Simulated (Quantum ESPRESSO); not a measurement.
# Band extrema and thermoelectric coefficients of ZnS (6H polytype, cell built by hand), part 2 of 7

Aim: where do the bands of ZnS (6H polytype, cell built by hand) have their extrema, how heavy are electrons and holes, and what Seebeck coefficient follows?

Quantum ESPRESSO 7.5; DFT PBEsol, scalar-relativistic, plane waves, GBRV ultrasoft pseudopotentials.

So far, gap on the ground-state mesh (eV): step 2 (a first look on a coarse mesh) 1.99.

## Step 3: Relaxing the structure

Gaps and masses hang on the geometry, which is therefore relaxed at this level first.

File relax.in:

```
&control
   calculation = 'vc-relax'
   prefix = 'x'
   outdir = './tmp'
   pseudo_dir = './pseudo'
   tprnfor = .true.
   tstress = .true.
   forc_conv_thr = 2.0d-05
   etot_conv_thr = 1.0d-07
   nstep = 40
/
&system
   ibrav = 0
   nat = 12
   ntyp = 2
   ecutwfc = 45.0
   ecutrho = 270.0
   occupations = 'fixed'
   nbnd = 80
/
&electrons
   conv_thr = 1.0d-11
   mixing_beta = 0.7
   electron_maxstep = 100
/
&ions
/
&cell
   press_conv_thr = 0.1
/
ATOMIC_SPECIES
 Zn     65.3800  Zn.upf
 S      32.0600  S.upf
CELL_PARAMETERS angstrom
     3.823000000    0.000000000    0.000000000
    -1.911500000    3.310815000    0.000000000
     0.000000000    0.000000000   18.728799000
ATOMIC_POSITIONS crystal
 Zn     0.000000000   0.000000000   0.000000000
 Zn     0.333333000   0.666667000   0.166667000
 Zn     0.666667000   0.333333000   0.333333000
 Zn     0.000000000   0.000000000   0.500000000
 Zn     0.666667000   0.333333000   0.666667000
 Zn     0.333333000   0.666667000   0.833333000
 S      0.000000000   0.000000000   0.125000000
 S      0.333333000   0.666667000   0.291667000
 S      0.666667000   0.333333000   0.458333000
 S      0.000000000   0.000000000   0.625000000
 S      0.666667000   0.333333000   0.791667000
 S      0.333333000   0.666667000   0.958333000
K_POINTS automatic
 9 9 2 0 0 0
```

On the command line:

```console
$ OMP_NUM_THREADS=1 mpirun -n 4 pw.x -nk 4 -in relax.in > relax.out
```

Output:

```text
[banner, memory and clock lines left out]
Program PWSCF v.7.5

     Message from routine setup:
     using ibrav=0 with symmetry is DISCOURAGED, use correct ibrav instead

     G-vector sticks info

     bravais-lattice index     =            0
     lattice parameter (alat)  =       7.2244  a.u.
     unit-cell volume          =    1599.7265 (a.u.)^3
     number of atoms/cell      =           12
     number of atomic types    =            2
     number of electrons       =       156.00
     number of Kohn-Sham states=           80
     kinetic-energy cutoff     =      45.0000  Ry
     charge density cutoff     =     270.0000  Ry
     scf convergence threshold =      1.0E-11
     mixing beta               =       0.7000
     number of iterations used =            8  plain     mixing
     energy convergence thresh.=      1.0E-07
     force convergence thresh. =      2.0E-05
     press convergence thresh. =      1.0E-01
     Exchange-correlation= SLA  PW   PSX  PSC
                           (   1   4  10   8   0   0   0)
     nstep                     =           40

     celldm(1)=   7.224423  celldm(2)=   0.000000  celldm(3)=   0.000000
     celldm(4)=   0.000000  celldm(5)=   0.000000  celldm(6)=   0.000000

     crystal axes: (cart. coord. in units of alat)
               a(1) = (   1.000000   0.000000   0.000000 )
               a(2) = (  -0.500000   0.866025   0.000000 )
               a(3) = (   0.000000   0.000000   4.898980 )

     reciprocal axes: (cart. coord. in units 2 pi/alat)
               b(1) = (  1.000000  0.577350 -0.000000 )
               b(2) = (  0.000000  1.154701  0.000000 )
               b(3) = (  0.000000 -0.000000  0.204124 )

     PseudoPot. # 1 for Zn read from file:
     ./pseudo/Zn.upf
     Pseudo is Ultrasoft, Zval = 20.0
     Using radial grid of  943 points,  6 beta functions with:
                l(1) =   0
                l(2) =   0
                l(3) =   1
                l(4) =   1
                l(5) =   2
                l(6) =   2
     Q(r) pseudized with  8 coefficients,  rinner =    1.100   1.100   1.100
                                                       1.100   1.100

     PseudoPot. # 2 for S  read from file:
     ./pseudo/S.upf
     Pseudo is Ultrasoft + core correction, Zval =  6.0
     Using radial grid of  907 points,  6 beta functions with:
                l(1) =   0
                l(2) =   0
                l(3) =   1
                l(4) =   1
                l(5) =   2
                l(6) =   2
     Q(r) pseudized with  8 coefficients,  rinner =    1.300   1.300   1.300
                                                       1.300   1.300

     atomic species   valence    mass     pseudopotential
     Zn               20.00    65.38000     Zn( 1.00)
     S                 6.00    32.06000     S ( 1.00)

     12 Sym. Ops. (no inversion) found ( 6 have fractional translation)

   Cartesian axes

     site n.     atom                  positions (alat units)
         1        Zn     tau(   1) = (   0.0000000   0.0000000   0.0000000  )
         2        Zn     tau(   2) = (  -0.0000005   0.5773505   0.8164982  )
         3        Zn     tau(   3) = (   0.5000005   0.2886748   1.6329916  )
         4        Zn     tau(   4) = (   0.0000000   0.0000000   2.4494898  )
         5        Zn     tau(   5) = (   0.5000005   0.2886748   3.2659880  )
         6        Zn     tau(   6) = (  -0.0000005   0.5773505   4.0824814  )
         7        S      tau(   7) = (   0.0000000   0.0000000   0.6123724  )
         8        S      tau(   8) = (  -0.0000005   0.5773505   1.4288707  )
         9        S      tau(   9) = (   0.5000005   0.2886748   2.2453640  )
        10        S      tau(  10) = (   0.0000000   0.0000000   3.0618622  )
        11        S      tau(  11) = (   0.5000005   0.2886748   3.8783605  )
        12        S      tau(  12) = (  -0.0000005   0.5773505   4.6948538  )

     number of k points=    24
                       cart. coord. in units 2pi/alat
        k(    1) = (   0.0000000   0.0000000   0.0000000), wk =   0.0123457
        k(    2) = (   0.0000000   0.0000000  -0.1020621), wk =   0.0123457
        k(    3) = (   0.0000000   0.1283001   0.0000000), wk =   0.0740741
        k(    4) = (   0.0000000   0.1283001  -0.1020621), wk =   0.0740741
        k(    5) = (   0.0000000   0.2566001   0.0000000), wk =   0.0740741
        k(    6) = (   0.0000000   0.2566001  -0.1020621), wk =   0.0740741
        k(    7) = (   0.0000000   0.3849002   0.0000000), wk =   0.0740741
        k(    8) = (   0.0000000   0.3849002  -0.1020621), wk =   0.0740741
        k(    9) = (   0.0000000   0.5132003   0.0000000), wk =   0.0740741
        k(   10) = (   0.0000000   0.5132003  -0.1020621), wk =   0.0740741
        k(   11) = (   0.1111111   0.1924501   0.0000000), wk =   0.0740741
        k(   12) = (   0.1111111   0.1924501  -0.1020621), wk =   0.0740741
        k(   13) = (   0.1111111   0.3207502   0.0000000), wk =   0.1481481
        k(   14) = (   0.1111111   0.3207502  -0.1020621), wk =   0.1481481
        k(   15) = (   0.1111111   0.4490502   0.0000000), wk =   0.1481481
        k(   16) = (   0.1111111   0.4490502  -0.1020621), wk =   0.1481481
        k(   17) = (   0.1111111   0.5773503   0.0000000), wk =   0.0740741
        k(   18) = (   0.1111111   0.5773503  -0.1020621), wk =   0.0740741
        k(   19) = (   0.2222222   0.3849002   0.0000000), wk =   0.0740741
        k(   20) = (   0.2222222   0.3849002  -0.1020621), wk =   0.0740741
        k(   21) = (   0.2222222   0.5132003   0.0000000), wk =   0.1481481
        k(   22) = (   0.2222222   0.5132003  -0.1020621), wk =   0.1481481
        k(   23) = (   0.3333333   0.5773503   0.0000000), wk =   0.0246914
        k(   24) = (   0.3333333   0.5773503  -0.1020621), wk =   0.0246914

     Dense  grid:   119639 G-vectors     FFT dimensions: (  40,  40, 192)

     Smooth grid:    65359 G-vectors     FFT dimensions: (  32,  32, 160)

     Initial potential from superposition of free atoms

     starting charge     155.9990, renormalised to     156.0000
     Starting wfcs are  102 randomized atomic wfcs

     per-process dynamical memory:   162.6 Mb

     Self-consistent Calculation

     iteration #  1     ecut=    45.00 Ry     beta= 0.70
     Davidson diagonalization with overlap
     ethr =  1.00E-02,  avg # of iterations =  2.3

     Threshold (ethr) on eigenvalues was too large:
     Diagonalizing with lowered threshold

     Davidson diagonalization with overlap
     ethr =  3.74E-04,  avg # of iterations =  2.1

     total energy              =   -2911.97169115 Ry
     estimated scf accuracy    <       0.58895787 Ry

[...]
Cell gradient error     =      1.9E-02 kbar

     number of scf cycles    =  10
     number of bfgs steps    =   9

     enthalpy           old  =   -2912.2304875493 Ry
     enthalpy           new  =   -2912.2304875574 Ry

     CASE: enthalpy          _new < enthalpy          _old

     Message from routine bfgs :: compute_trust_radius:
     history already reset at previous step: stopping
     small trust_radius: resetting bfgs history

     new trust radius        =       0.0000377994 bohr
     new conv_thr            =            1.0E-13 Ry

     new unit-cell volume =   1550.98957 a.u.^3 (   229.83294 Ang^3 )
     density =      4.22401 g/cm^3

CELL_PARAMETERS (angstrom)
   3.781629097  -0.000000000   0.000000000
  -1.890814548   3.274986745   0.000000000
   0.000000000   0.000000000  18.557685056

ATOMIC_POSITIONS (crystal)
[...]
Writing config-only to output data dir ./tmp/x.save/ :
     XML data file
     NEW-OLD atomic charge density approx. for the potential
     New effective cutoffs (rho, wfc):  275.63   45.99

     per-process dynamical memory:   221.1 Mb

     Self-consistent Calculation

     iteration #  1     ecut=    45.00 Ry     beta= 0.70
     Davidson diagonalization with overlap
     ethr =  1.00E-06,  avg # of iterations =  2.0

     Threshold (ethr) on eigenvalues was too large:
     Diagonalizing with lowered threshold

     Davidson diagonalization with overlap
     ethr =  8.17E-13,  avg # of iterations =  5.1

     total energy              =   -2912.23048756 Ry
     estimated scf accuracy    <          1.9E-10 Ry

     iteration #  2     ecut=    45.00 Ry     beta= 0.70
     Davidson diagonalization with overlap
     ethr =  1.19E-13,  avg # of iterations =  4.5

     total energy              =   -2912.23048756 Ry
     estimated scf accuracy    <          3.4E-10 Ry

     iteration #  3     ecut=    45.00 Ry     beta= 0.70
     Davidson diagonalization with overlap
     ethr =  1.19E-13,  avg # of iterations =  3.6

     total energy              =   -2912.23048756 Ry
     estimated scf accuracy    <          8.8E-12 Ry

     iteration #  4     ecut=    45.00 Ry     beta= 0.70
     Davidson diagonalization with overlap
     ethr =  1.00E-13,  avg # of iterations =  1.1

     total energy              =   -2912.23048756 Ry
     estimated scf accuracy    <          3.1E-12 Ry

     iteration #  5     ecut=    45.00 Ry     beta= 0.70
     Davidson diagonalization with overlap
     ethr =  1.00E-13,  avg # of iterations =  1.0

     total energy              =   -2912.23048756 Ry
     estimated scf accuracy    <          4.2E-13 Ry

     iteration #  6     ecut=    45.00 Ry     beta= 0.70
     Davidson diagonalization with overlap
     ethr =  1.00E-13,  avg # of iterations =  1.0

     End of self-consistent calculation

          k = 0.0000 0.0000 0.0000 (  8205 PWs)   bands (ev):

[...]
k = 0.1123 0.5837-0.0000 (  8124 PWs)   bands (ev):

  -117.5954-117.5954-117.5927-117.5927-117.5830-117.5830 -71.9247 -71.9246
[...]
k = 0.1123 0.5837-0.1030 (  8152 PWs)   bands (ev):

  -117.5954-117.5954-117.5927-117.5927-117.5830-117.5830 -71.9247 -71.9247
[...]
k = 0.2247 0.3891-0.0000 (  8174 PWs)   bands (ev):

  -117.5954-117.5954-117.5927-117.5927-117.5830-117.5830 -71.9247 -71.9246
[...]
k = 0.2247 0.3891-0.1030 (  8166 PWs)   bands (ev):

  -117.5954-117.5954-117.5927-117.5927-117.5830-117.5830 -71.9247 -71.9247
[...]
k = 0.2247 0.5188-0.0000 (  8147 PWs)   bands (ev):

  -117.5954-117.5954-117.5927-117.5927-117.5830-117.5830 -71.9247 -71.9246
[...]
k = 0.2247 0.5188-0.1030 (  8158 PWs)   bands (ev):

  -117.5954-117.5954-117.5927-117.5927-117.5830-117.5830 -71.9247 -71.9247
[...]
k = 0.3370 0.5837-0.0000 (  8196 PWs)   bands (ev):

  -117.5954-117.5954-117.5928-117.5927-117.5830-117.5830 -71.9247 -71.9247
[...]
k = 0.3370 0.5837-0.1030 (  8148 PWs)   bands (ev):

  -117.5954-117.5954-117.5927-117.5927-117.5830-117.5830 -71.9247 -71.9247
[...]
-71.9210 -71.9210 -71.9124 -71.9124 -71.9121 -71.9121 -71.9121 -71.9121
    -5.0524  -5.0524  -5.0431  -5.0431  -5.0302  -5.0302   0.6580   0.6580
     0.6887   0.6887   0.7410   0.7410   0.8031   0.8031   0.8256   0.8256
     0.8561   0.8561   1.0010   1.0010   1.0451   1.0451   1.0464   1.0464
     1.0854   1.0854   1.1121   1.1121   1.1223   1.1223   1.3819   1.3819
     1.4257   1.4257   1.4442   1.4442   2.1732   2.1732   2.2351   2.2351
     2.4193   2.4193   3.5138   3.5138   3.8888   3.8888   4.2421   4.2421
     5.0653   5.0653   5.2743   5.2743   5.4286   5.4286  11.5929  11.5929

     highest occupied, lowest unoccupied level (ev):     7.0778    9.1959

!    total energy              =   -2912.23048756 Ry
     estimated scf accuracy    <          3.6E-14 Ry

     The total energy is the sum of the following terms:
     one-electron contribution =   -2706.40024797 Ry
     hartree contribution      =    1395.03156744 Ry
     xc contribution           =    -300.92686408 Ry
     ewald contribution        =   -1299.93494296 Ry

     convergence has been achieved in   6 iterations

     Forces acting on atoms (cartesian axes, Ry/au):

[...]
atom    5 type  1   force =    -0.00000000    0.00000000   -0.00000559
     atom    6 type  1   force =    -0.00000000   -0.00000000    0.00001203
     atom    7 type  2   force =     0.00000000   -0.00000000   -0.00002955
     atom    8 type  2   force =     0.00000000   -0.00000000   -0.00000242
     atom    9 type  2   force =     0.00000000    0.00000000    0.00001118
     atom   10 type  2   force =    -0.00000000   -0.00000000   -0.00002955
     atom   11 type  2   force =     0.00000000    0.00000000   -0.00000242
     atom   12 type  2   force =    -0.00000000   -0.00000000    0.00001118

     Total force =     0.000053     Total SCF correction =     0.000001

     Computing stress (Cartesian axis) and pressure

          total   stress  (Ry/bohr**3)                   (kbar)     P=       -0.00
  -0.00000007  -0.00000000   0.00000000           -0.01       -0.00        0.00
   0.00000000  -0.00000007   0.00000000            0.00       -0.01        0.00
   0.00000000   0.00000000   0.00000011            0.00        0.00        0.02

     Message from routine bfgs:
     history already reset at previous step: exiting
     Energy error            =      5.0E-09 Ry
     Gradient error          =      3.0E-05 Ry/Bohr
     Cell gradient error     =      1.7E-02 kbar

     bfgs failed after  11 scf cycles and  10 bfgs steps, convergence not achieved
     (criteria: energy <  1.0E-07 Ry, force <  2.0E-05 Ry/Bohr, cell <  1.0E-01 kbar)

     End of BFGS Geometry Optimization

     Final enthalpy           =   -2912.2304875625 Ry

     File ./tmp/x.bfgs deleted, as requested
Begin final coordinates
     new unit-cell volume =   1550.98957 a.u.^3 (   229.83294 Ang^3 )
     density =      4.22401 g/cm^3

CELL_PARAMETERS (angstrom)
   3.781629097  -0.000000000   0.000000000
  -1.890814548   3.274986745   0.000000000
   0.000000000   0.000000000  18.557685056

ATOMIC_POSITIONS (crystal)
[...]
Zn               0.6666670000        0.3333330000        0.6668315177
Zn               0.3333330000        0.6666670000        0.8332796554
S               -0.0000000000       -0.0000000000        0.1251089461
S                0.3333330000        0.6666670000        0.2916319655
S                0.6666670000        0.3333330000        0.4581206960
S                0.0000000000        0.0000000000        0.6251089461
S                0.6666670000        0.3333330000        0.7916319655
S                0.3333330000        0.6666670000        0.9581206960
End final coordinates

     Writing config-only to output data dir ./tmp/x.save/ :
     XML data file

     XML data file, charge density, pseudopotentials, collected wavefunctions
```

The job ended after 20 min (4 MPI ranks of Arm Neoverse V1, shared host; peak memory 0.32 GiB; 81 min of CPU time).

The steps of the relaxation:

```tsv
step	energy less that of the first step (eV)	largest force (eV/Å)	volume (Å³)
1	0.0000	0.0302	237.06
2	-0.0318	0.0214	234.33
3	-0.0525	0.0154	230.30
4	-0.0528	0.0128	229.81
5	-0.0528	0.0110	229.81
6	-0.0528	0.0093	229.81
7	-0.0529	0.0067	229.82
8	-0.0529	0.0031	229.83
9	-0.0529	0.0013	229.83
10	-0.0529	0.0010	229.83
11	-0.0529	0.0008	229.83
```

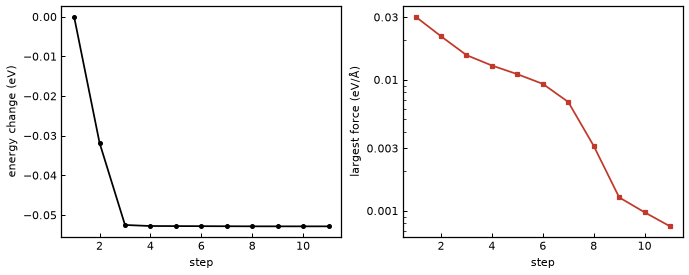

Energy and largest force along the relaxation.

```tsv
conventional cell, symmetrised	before	after	change
a (Å)	3.823	3.782	-1.1 %
b (Å)	3.823	3.782	-1.1 %
c (Å)	18.729	18.558	-0.9 %
volume (Å³/atom)	19.75	19.15	-3.0 %
```

This step gave:

| Quantity | Value |
| --- | --- |
| free energy | -39622.9143 eV |
| energy per atom | -3301.9095 eV |
| volume per atom | 19.15 Å³ |
| pressure | 0 GPa |
| gap on the ground-state mesh | 2.118 eV |

The relaxation ends with a largest force of 7.6e-4 eV/Å.

[end of part 2 of 7]

[Launcher and loader lines and one remark on files are left out of these logs.]

[Logs are printed without paths, hosts, clocks, repeated set-up lines and the standing remarks that a program may print on its own settings, such as how far it seeks lower states.]

[Hosts, paths, dates, database ids (printed as entryN), source tags and the programs' standing remarks are cut or masked in the printed files.]
